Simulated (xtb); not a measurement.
# C4H11As (SMILES CCC[AsH]C): GFN2-xTB

What is the energy change on altering one bond length of C4H11As at GFN2-xTB? 

Program for the calculation: xtb 6.7.1.

6 further runs of the same task are left out: 6 set aside as unsound or not needed.

### Step 1. The structure to begin with

C4H11As has 16 atoms, charge 0, and is taken as a singlet. SMILES: `CCC[AsH]C`. Geometry: a GFN2-xTB relaxation, a rough one for these elements and not checked as a minimum. This is one conformer, not always the lowest.

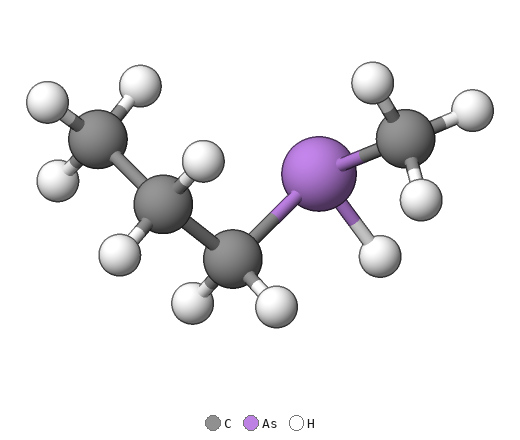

Viewed from a chosen angle; carbon grey, arsenic purple, hydrogen white.

### Step 2. Energy and forces at GFN2-xTB

Input file detailed.inp:

```
$chrg 0
$spin 0
$end
```

Input file in.coord:

```
$coord angs
     0.1555700    -2.1373100    -0.0751800  C
     0.9672900    -0.8901700     0.2458500  C
     0.7152700     0.2246600    -0.7619700  C
    -1.1861700     0.8124700    -0.8207600  As
    -1.1732200     1.8644200     0.8485100  C
    -0.9121400    -1.9095300    -0.0357100  H
     0.3910900    -2.4964900    -1.0756400  H
     0.3669700    -2.9316900     0.6374100  H
     2.0321900    -1.1430800     0.2520700  H
     0.7103000    -0.5399300     1.2503600  H
     0.9962700    -0.1201500    -1.7615100  H
     1.3441800     1.0875900    -0.5232900  H
    -0.8689800     1.9962600    -1.7020000  H
    -0.2518200     2.4356800     0.9501300  H
    -1.2681700     1.1960600     1.7047000  H
    -2.0186300     2.5512100     0.8670300  H
$end
```

On the command line:

```bash
$ xtb --input detailed.inp --grad -P 1 -- in.coord > out.txt
```

Log, cut to the lines that bear on the results:

```text
* xtb version 6.7.1
[...]
          :  # basis functions                  37          :
[...]
          :  # electrons                        32          :
[...]
          :  Hamiltonian                  GFN2-xTB          :
[...]
          :  net charge                          0          :
          :  unpaired electrons                  0          :
[...]
   *** convergence criteria satisfied after 12 iterations ***
[...]
         ::                     SUMMARY                     ::
         :::::::::::::::::::::::::::::::::::::::::::::::::::::
         :: total energy             -16.525791786527 Eh    ::
         :: gradient norm              0.000171941928 Eh/a0 ::
         :: HOMO-LUMO gap              6.361306352675 eV    ::
         ::.................................................::
         :: SCC energy               -16.736291389821 Eh    ::
         :: -> isotropic ES            0.005144854867 Eh    ::
         :: -> anisotropic ES          0.002881870580 Eh    ::
         :: -> anisotropic XC          0.008572172436 Eh    ::
         :: -> dispersion             -0.009821057553 Eh    ::
         :: repulsion energy           0.210499603294 Eh    ::
         :: add. restraining           0.000000000000 Eh    ::
         :: total charge               0.000000000000 e     ::
         :::::::::::::::::::::::::::::::::::::::::::::::::::::
[...]
        16        2.0000           -0.3766496             -10.2492 (HOMO)
        17                         -0.1428759              -3.8879 (LUMO)
[...]
     #   Z          covCN         q      C6AA      α(0)
     1   6          3.752    -0.103    22.528     6.768
     2   6          3.838    -0.048    21.409     6.583
     3   6          3.743    -0.089    22.272     6.733
     4  33          2.848     0.067   212.358    26.708
     5   6          3.692    -0.131    23.206     6.893
     6   1          0.924     0.050     2.324     2.384
     7   1          0.925     0.040     2.455     2.450
     8   1          0.925     0.035     2.520     2.482
     9   1          0.924     0.023     2.690     2.565
    10   1          0.924     0.029     2.603     2.523
    11   1          0.925     0.030     2.591     2.517
    12   1          0.925     0.027     2.627     2.535
    13   1          0.971    -0.045     3.956     3.108
    14   1          0.925     0.041     2.437     2.441
[...]
     #   Z sym  total        # sym  WBO       # sym  WBO       # sym  WBO
 ---------------------------------------------------------------------------
     1   6      3.997 --     2      1.022     8      0.987     7      0.984
                             6      0.963
     2   6      3.999 --     1      1.022     3      1.015     9      0.975
                            10      0.972
     3   6      3.985 --     4      1.019     2      1.015    11      0.960
                            12      0.959
     4  33      3.295 --     5      1.073     3      1.019    13      0.976
     5   6      3.983 --     4      1.073    16      0.963    14      0.963
                            15      0.963
     6   1      0.998 --     1      0.963
     7   1      0.998 --     1      0.984
     8   1      0.999 --     1      0.987
     9   1      0.999 --     2      0.975
[...]
molecular dipole:
                 x           y           z       tot (Debye)
 q only:       -0.061      -0.197       0.113
   full:        0.486       0.107       0.425       1.663
molecular quadrupole (traceless):
[...]
          | TOTAL ENERGY              -16.525791786527 Eh   |
          | GRADIENT NORM               0.000171941928 Eh/α |
          | HOMO-LUMO GAP               6.361306352675 eV   |
           -------------------------------------------------
[...]
```

Standard error:

```text
normal termination of xtb
```

Wall time 0.039 s (1 thread of Arm Neoverse N1, shared host).

### Step 3. The distorted shape, same level

Input file start.xyz:

```xyz
16
start
C     -0.03311300    -2.39620200    -0.14678800
C      0.77860700    -1.14906200     0.17424200
C      0.52658700    -0.03423200    -0.83357800
As    -1.37485300     0.55357800    -0.89236800
C     -1.36190300     1.60552800     0.77690200
H     -1.10082300    -2.16842200    -0.10731800
H      0.20240700    -2.75538200    -1.14724800
H      0.17828700    -3.19058200     0.56580200
H      1.84350700    -1.40197200     0.18046200
H      0.52161700    -0.79882200     1.17875200
H      0.80758700    -0.37904200    -1.83311800
H      1.34418000     1.08759000    -0.52329000
H     -1.05766300     1.73736800    -1.77360800
H     -0.44050300     2.17678800     0.87852200
H     -1.45685300     0.93716800     1.63309200
H     -2.20731300     2.29231800     0.79542200
```

On the command line:

```bash
$ xtb start.xyz --gfn2 --grad -P 1 > out.txt
```

Log, cut to the lines that bear on the results:

```text
* xtb version 6.7.1
[...]
          :  # basis functions                  37          :
[...]
          :  # electrons                        32          :
[...]
          :  Hamiltonian                  GFN2-xTB          :
[...]
          :  net charge                          0          :
          :  unpaired electrons                  0          :
[...]
   *** convergence criteria satisfied after 12 iterations ***
[...]
         ::                     SUMMARY                     ::
         :::::::::::::::::::::::::::::::::::::::::::::::::::::
         :: total energy             -16.495098308256 Eh    ::
         :: gradient norm              0.086555340187 Eh/a0 ::
         :: HOMO-LUMO gap              6.136722844543 eV    ::
         ::.................................................::
         :: SCC energy               -16.690401727451 Eh    ::
         :: -> isotropic ES            0.005114979025 Eh    ::
         :: -> anisotropic ES          0.003567606919 Eh    ::
         :: -> anisotropic XC          0.009961207066 Eh    ::
         :: -> dispersion             -0.010369824619 Eh    ::
         :: repulsion energy           0.195303419195 Eh    ::
         :: add. restraining           0.000000000000 Eh    ::
         :: total charge              -0.000000000000 e     ::
         :::::::::::::::::::::::::::::::::::::::::::::::::::::
[...]
        16        2.0000           -0.3779463             -10.2844 (HOMO)
        17                         -0.1524259              -4.1477 (LUMO)
[...]
molecular dipole:
                 x           y           z       tot (Debye)
 q only:       -0.119      -0.337       0.117
   full:        0.345      -0.044       0.405       1.356
molecular quadrupole (traceless):
[...]
          | TOTAL ENERGY              -16.495098308256 Eh   |
          | GRADIENT NORM               0.086555340187 Eh/α |
          | HOMO-LUMO GAP               6.136722844543 eV   |
           -------------------------------------------------
[...]
```

Standard error:

```text
normal termination of xtb
```

It took 0.038 s on 1 thread of Arm Neoverse N1, shared host.

### Step 4. Outcome

Level: GFN2-xTB.

```
                                                          quantity          value
                                         first shape: total energy   -16.52579 Eh
                                        first shape: dipole moment         1.66 D
                                          first shape: HOMO energy      -10.25 eV
                                          first shape: LUMO energy       -3.89 eV
                                        first shape: HOMO–LUMO gap        6.36 eV
                                    first shape: dispersion energy  -25.79 kJ/mol
                             first shape: largest force on an atom     0.004 eV/Å
                       first shape: mean polarisability (D4 model)     81.6 bohr³
                                     distorted shape: total energy   -16.49510 Eh
                                    distorted shape: dipole moment         1.36 D
                                      distorted shape: HOMO energy      -10.28 eV
                                      distorted shape: LUMO energy       -4.15 eV
                                    distorted shape: HOMO–LUMO gap        6.14 eV
                                distorted shape: dispersion energy  -27.23 kJ/mol
                         distorted shape: largest force on an atom     3.558 eV/Å
                   distorted shape: mean polarisability (D4 model)     84.8 bohr³
energy change with the C3–H12 bond stretched from 1.094 to 1.422 Å       0.835 eV
```

What this shows: With the C3–H12 bond stretched from 1.094 to 1.422 Å the energy rises by 0.84 eV (19.3 kcal/mol). Mulliken charges (first shape) run from -0.13 on C5 to +0.07 on As4. Mulliken charges (distorted shape) run from -0.13 on C5 to +0.05 on As4.
